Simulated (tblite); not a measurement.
Geometry relaxation, with input and output: C5H15AsGe (part 1 of 2)

System: C5H15AsGe.
Method: GFN2-xTB geometry optimisation, gas phase (tblite 0.8.0).

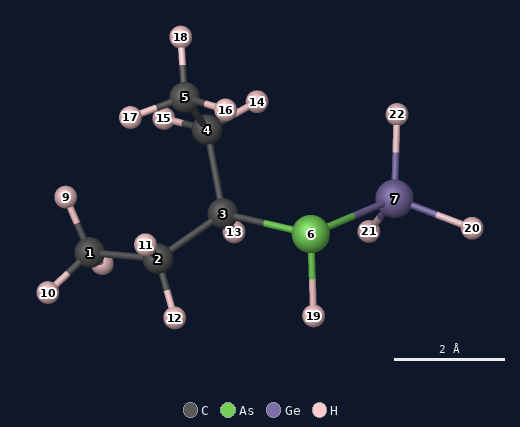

*The structure as given in the input (ball-and-stick view, seen at a tilt; atoms are numbered from 1 in the order of the input). Sticks mark near contacts.*

**The input**
```
{"job": {"xc": "GFN2-xTB", "basis": "xTB", "kind": "relax"}, "charge": 0, "multiplicity": 1}
C     -1.926800    -1.747000    -0.479800
C     -1.074300    -1.128100     0.612800
C      0.125400    -0.318100     0.075800
C     -0.298400     0.896200    -0.814600
C     -1.241000     1.876800    -0.108900
As     1.253900     0.278100     1.583900
Ge     3.236700     0.502100     0.234200
H     -1.302200    -2.318100    -1.185800
H     -2.482700    -0.957600    -1.027800
H     -2.684100    -2.432200    -0.019800
H     -1.702700    -0.511400     1.289800
H     -0.670500    -1.969100     1.239800
H      0.728900    -0.993400    -0.543400
H      0.620700     1.435200    -1.121100
H     -0.780900     0.532900    -1.736900
H     -0.816000     2.231600     0.857700
H     -2.231400     1.420300     0.067600
H     -1.390600     2.755000    -0.774100
H      1.633900    -1.184000     1.987800
H      4.484400     0.581800     1.166100
H      3.364400    -0.724600    -0.691600
H      3.143000     1.793100    -0.612600
```

The first line tells a small driver script what to run in tblite; the rest is the geometry in Å.

Hardware: 1 CPU thread, shared host.

Launch command:
```bash
OMP_NUM_THREADS=1 python <driver script> task.json out
```

**Output**
```
step      E/eV     max force
  0    -616.09618    1.015
  1    -616.19177    0.620
  2    -616.25805    0.482
  3    -616.28378    0.401
  4    -616.30759    0.362
  5    -616.32263    0.314
  6    -616.33226    0.177
  7    -616.33530    0.137
  8    -616.33714    0.094
  9    -616.33845    0.090
 10    -616.33947    0.062
 11    -616.34029    0.075
 12    -616.34116    0.082
 13    -616.34218    0.115
 14    -616.34329    0.130
 15    -616.34437    0.112
 16    -616.34522    0.066
 17    -616.34571    0.045
 18    -616.34595    0.038
 19    -616.34595    0.038
 20    -616.34604    0.033
 21    -616.34636    0.038
 22    -616.34651    0.045
 23    -616.34676    0.049
 24    -616.34695    0.037
 25    -616.34713    0.029
 26    -616.34728    0.035
 27    -616.34744    0.042
 28    -616.34762    0.042
 29    -616.34780    0.039
 30    -616.34795    0.042
 31    -616.34811    0.045
 32    -616.34828    0.041
 33    -616.34844    0.031
 34    -616.34857    0.027
 35    -616.34868    0.032
 36    -616.34880    0.031
 37    -616.34895    0.028
 38    -616.34910    0.030
 39    -616.34923    0.032
 40    -616.34934    0.030
 41    -616.34946    0.024
 42    -616.34958    0.024
 43    -616.34970    0.031
 44    -616.34984    0.045
 45    -616.34998    0.043
 46    -616.35010    0.026
 47    -616.35019    0.021
 48    -616.35029    0.036
 49    -616.35043    0.044
 50    -616.35061    0.040
 51    -616.35085    0.034
 52    -616.35117    0.043
 53    -616.35155    0.061
 54    -616.35197    0.067
 55    -616.35235    0.051
 56    -616.35266    0.038
 57    -616.35293    0.046
 58    -616.35324    0.064
 59    -616.35357    0.061
 60    -616.35382    0.035
 61    -616.35398    0.027
 62    -616.35413    0.033
 63    -616.35433    0.047
 64    -616.35457    0.047
 65    -616.35481    0.031
 66    -616.35501    0.032
 67    -616.35522    0.033
 68    -616.35548    0.047
 69    -616.35576    0.041
 70    -616.35598    0.031
 71    -616.35612    0.034
 72    -616.35630    0.039
 73    -616.35654    0.034
 74    -616.35682    0.032
 75    -616.35705    0.032
 76    -616.35727    0.030
 77    -616.35753    0.035
 78    -616.35787    0.042
 79    -616.35825    0.041
 80    -616.35860    0.039
 81    -616.35890    0.037
 82    -616.35917    0.043
 83    -616.35944    0.039
 84    -616.35967    0.032
 85    -616.35988    0.032
 86    -616.36005    0.036
 87    -616.36023    0.032
 88    -616.36039    0.025
 89    -616.36057    0.025
 90    -616.36065    0.022
 91    -616.36079    0.020
 92    -616.36089    0.023
 93    -616.36101    0.022
 94    -616.36112    0.024
 95    -616.36125    0.026
 96    -616.36139    0.034
 97    -616.36154    0.033
 98    -616.36166    0.026
 99    -616.36176    0.019
100    -616.36185    0.022
101    -616.36194    0.026
102    -616.36202    0.027
103    -616.36207    0.018
104    -616.36209    0.010
105    -616.36211    0.008
106    -616.36213    0.011
107    -616.36215    0.012
108    -616.36217    0.012
109    -616.36219    0.013
110    -616.36221    0.012
111    -616.36223    0.011
112    -616.36225    0.011
113    -616.36227    0.009
114    -616.36228    0.007
115    -616.36229    0.008
116    -616.36230    0.009
117    -616.36232    0.009
118    -616.36233    0.009
119    -616.36234    0.007
120    -616.36235    0.008
121    -616.36236    0.009
122    -616.36237    0.010
123    -616.36238    0.010
124    -616.36239    0.007
125    -616.36239    0.005
126    -616.36240    0.006
127    -616.36240    0.006
128    -616.36241    0.005
129    -616.36241    0.006
130    -616.36242    0.007
131    -616.36243    0.007
132    -616.36244    0.009
133    -616.36246    0.009
134    -616.36247    0.008
135    -616.36248    0.008
136    -616.36249    0.009
137    -616.36251    0.009
138    -616.36252    0.008
139    -616.36253    0.007
140    -616.36254    0.008
141    -616.36255    0.009
142    -616.36256    0.007
143    -616.36257    0.005
144    -616.36257    0.004
```

**Trajectory as extended XYZ (Å, eV, eV/Å), 12 frames, from step=0 to step=144**
```
22
Properties=species:S:1:pos:R:3:forces:R:3 step=0 energy=-616.09618
C    -1.9268   -1.7470   -0.4798   -0.8130  -0.1110  -0.1310
C    -1.0743   -1.1281    0.6128    0.3670  -0.2710   0.5670
C     0.1254   -0.3181    0.0758   -0.8380   0.2980  -0.4890
C    -0.2984    0.8962   -0.8146    0.1530  -0.4220   0.3500
C    -1.2410    1.8768   -0.1089   -0.1010   0.3160  -0.1880
As    1.2539    0.2781    1.5839    0.3980  -0.2860   0.3770
Ge    3.2367    0.5021    0.2342   -0.2880  -0.0560   0.5880
H    -1.3022   -2.3181   -1.1858   -0.3540   0.2460   0.2830
H    -2.4827   -0.9576   -1.0278    0.3580  -0.5730   0.2130
H    -2.6841   -2.4322   -0.0198    0.6320   0.5030  -0.4760
H    -1.7027   -0.5114    1.2898    0.3410  -0.1990  -0.3760
H    -0.6705   -1.9691    1.2398   -0.1600   0.6110  -0.3610
H     0.7289   -0.9934   -0.5434   -0.0870   0.0190  -0.1050
H     0.6207    1.4352   -1.1211   -0.3010  -0.2020   0.1310
H    -0.7809    0.5329   -1.7369    0.1390   0.0670   0.2940
H    -0.8160    2.2316    0.8577   -0.2440  -0.2780  -0.5820
H    -2.2314    1.4203    0.0676    0.5450   0.2360  -0.0080
H    -1.3906    2.7550   -0.7741    0.0560  -0.4710   0.5170
H     1.6339   -1.1840    1.9878   -0.0660   0.5490  -0.1570
H     4.4844    0.5818    1.1661   -0.2950   0.0240  -0.6560
H     3.3644   -0.7246   -0.6916    0.2220   0.4580   0.0740
H     3.1430    1.7931   -0.6126    0.3360  -0.4560   0.1350
22
Properties=species:S:1:pos:R:3:forces:R:3 step=13 energy=-616.34218
C    -1.9459   -1.7461   -0.4812   -0.0740  -0.0200  -0.0380
C    -1.0805   -1.1326    0.6086    0.0290  -0.0130   0.0630
C     0.0905   -0.3170    0.0686    0.0280   0.0240   0.0060
C    -0.3099    0.8749   -0.8012    0.0060  -0.0300   0.0030
C    -1.2362    1.8674   -0.1148   -0.0320   0.0410   0.0140
As    1.2210    0.2792    1.6211    0.0790   0.0820  -0.0160
Ge    3.1961    0.4983    0.3040    0.0300   0.0140  -0.0240
H    -1.3319   -2.3110   -1.1794    0.0000  -0.0210  -0.0120
H    -2.4793   -0.9791   -1.0358   -0.0150   0.0120  -0.0200
H    -2.6801   -2.4206   -0.0454   -0.0040  -0.0030  -0.0090
H    -1.6913   -0.5088    1.2674   -0.0350   0.0100  -0.0090
H    -0.6663   -1.9393    1.2260   -0.0200  -0.0220  -0.0010
H     0.7036   -0.9781   -0.5571    0.0070  -0.0440  -0.0140
H     0.6072    1.3980   -1.0994    0.0030  -0.0040  -0.0160
H    -0.7829    0.5133   -1.7171   -0.0300  -0.0030  -0.0270
H    -0.8076    2.1986    0.8347    0.0180  -0.0140   0.0060
H    -2.2112    1.4280    0.0799   -0.0050  -0.0200   0.0120
H    -1.3842    2.7409   -0.7466    0.0150   0.0040   0.0080
H     1.6315   -1.1257    1.9796   -0.0120  -0.0270   0.0270
H     4.5001    0.5915    1.0553   -0.0030   0.0010  -0.0080
H     3.4202   -0.6326   -0.6808   -0.0050   0.0330   0.0300
H     3.2267    1.7203   -0.5873    0.0180   0.0010   0.0270
22
Properties=species:S:1:pos:R:3:forces:R:3 step=26 energy=-616.34728
C    -1.9540   -1.7465   -0.4882    0.0030   0.0070   0.0150
C    -1.0865   -1.1350    0.6077   -0.0050   0.0000  -0.0110
C     0.0903   -0.3230    0.0682    0.0000  -0.0120   0.0000
C    -0.3154    0.8654   -0.8043   -0.0050  -0.0110  -0.0090
C    -1.2317    1.8626   -0.1077    0.0080  -0.0110  -0.0060
As    1.2296    0.3004    1.6096    0.0200  -0.0280  -0.0070
Ge    3.2112    0.5063    0.3007    0.0040   0.0140   0.0030
H    -1.3436   -2.3186   -1.1853   -0.0040   0.0100   0.0190
H    -2.4833   -0.9779   -1.0458    0.0010  -0.0010   0.0000
H    -2.6915   -2.4157   -0.0506   -0.0150  -0.0040  -0.0070
H    -1.7011   -0.5068    1.2597   -0.0050  -0.0120  -0.0080
H    -0.6822   -1.9452    1.2267   -0.0050   0.0010   0.0000
H     0.6984   -0.9940   -0.5540    0.0130   0.0130   0.0020
H     0.5995    1.3853   -1.1165   -0.0080  -0.0140  -0.0090
H    -0.8039    0.5034   -1.7126   -0.0010  -0.0010  -0.0120
H    -0.7939    2.1844    0.8409    0.0030  -0.0030   0.0020
H    -2.2071    1.4247    0.0894   -0.0020   0.0070   0.0140
H    -1.3760    2.7396   -0.7348    0.0010   0.0110   0.0050
H     1.6311   -1.1030    1.9991   -0.0080   0.0200   0.0060
H     4.5125    0.5933    1.0555   -0.0020  -0.0140   0.0100
H     3.4329   -0.6192   -0.6867    0.0020   0.0210   0.0010
H     3.2544    1.7389   -0.5717    0.0050   0.0070  -0.0070
22
Properties=species:S:1:pos:R:3:forces:R:3 step=39 energy=-616.34923
C    -1.9621   -1.7469   -0.4877    0.0000   0.0020   0.0100
C    -1.0911   -1.1395    0.6072    0.0110   0.0050   0.0050
C     0.0872   -0.3320    0.0635    0.0040   0.0100  -0.0040
C    -0.3244    0.8513   -0.8142    0.0020   0.0020   0.0000
C    -1.2217    1.8577   -0.1057    0.0030  -0.0030  -0.0020
As    1.2274    0.3080    1.6003   -0.0140   0.0080  -0.0280
Ge    3.2137    0.5236    0.3001    0.0070   0.0000  -0.0050
H    -1.3537   -2.3266   -1.1798   -0.0070   0.0040   0.0070
H    -2.4806   -0.9738   -1.0495   -0.0050  -0.0130   0.0020
H    -2.7089   -2.4077   -0.0526   -0.0010   0.0050   0.0010
H    -1.7012   -0.5065    1.2584   -0.0120  -0.0100  -0.0050
H    -0.6905   -1.9496    1.2284    0.0010  -0.0040  -0.0050
H     0.6980   -1.0031   -0.5555    0.0010  -0.0010   0.0050
H     0.5885    1.3632   -1.1443    0.0040  -0.0070  -0.0020
H    -0.8283    0.4869   -1.7134    0.0020   0.0000   0.0040
H    -0.7667    2.1668    0.8396   -0.0130   0.0150  -0.0100
H    -2.2002    1.4315    0.1032    0.0070   0.0060   0.0040
H    -1.3638    2.7412   -0.7248    0.0100  -0.0100   0.0050
H     1.6377   -1.0848    2.0058    0.0040  -0.0240  -0.0040
H     4.5016    0.5740    1.0816    0.0020   0.0070  -0.0050
H     3.4452   -0.5822   -0.7065   -0.0110   0.0000   0.0030
H     3.2834    1.7678   -0.5550    0.0050   0.0090   0.0240
22
Properties=species:S:1:pos:R:3:forces:R:3 step=52 energy=-616.35117
C    -1.9783   -1.7553   -0.4789    0.0090   0.0030  -0.0020
C    -1.0951   -1.1467    0.6057   -0.0170  -0.0060   0.0180
C     0.0828   -0.3411    0.0573   -0.0150  -0.0170  -0.0100
C    -0.3288    0.8380   -0.8240    0.0110   0.0070  -0.0170
C    -1.2023    1.8623   -0.1130   -0.0130  -0.0020   0.0020
As    1.2227    0.3007    1.5937    0.0090  -0.0310  -0.0200
Ge    3.2200    0.5498    0.3092   -0.0200   0.0000   0.0160
H    -1.3792   -2.3485   -1.1670   -0.0020  -0.0040  -0.0120
H    -2.4923   -0.9836   -1.0461   -0.0030   0.0000  -0.0040
H    -2.7308   -2.4037   -0.0343    0.0140   0.0080   0.0080
H    -1.7019   -0.5152    1.2600   -0.0140   0.0250   0.0140
H    -0.6940   -1.9579    1.2241    0.0180  -0.0120   0.0120
H     0.6910   -1.0158   -0.5600    0.0160  -0.0010   0.0010
H     0.5857    1.3305   -1.1756    0.0300   0.0310   0.0040
H    -0.8523    0.4749   -1.7120   -0.0040  -0.0250  -0.0040
H    -0.7353    2.1774    0.8236    0.0180   0.0200  -0.0040
H    -2.1814    1.4493    0.1139   -0.0270  -0.0140   0.0090
H    -1.3453    2.7393   -0.7401    0.0150   0.0130  -0.0050
H     1.6452   -1.0959    1.9820    0.0030   0.0090  -0.0010
H     4.5046    0.5543    1.1005   -0.0190  -0.0140  -0.0100
H     3.4348   -0.5258   -0.7348    0.0040   0.0320  -0.0010
H     3.3196    1.8327   -0.4850   -0.0130  -0.0190   0.0050
```

Timing: the GFN2-xTB geometry optimisation behind this (22 atoms in its input) needed 0.98 s on one thread of Arm Neoverse V2. The machine was shared, so the time is rough.
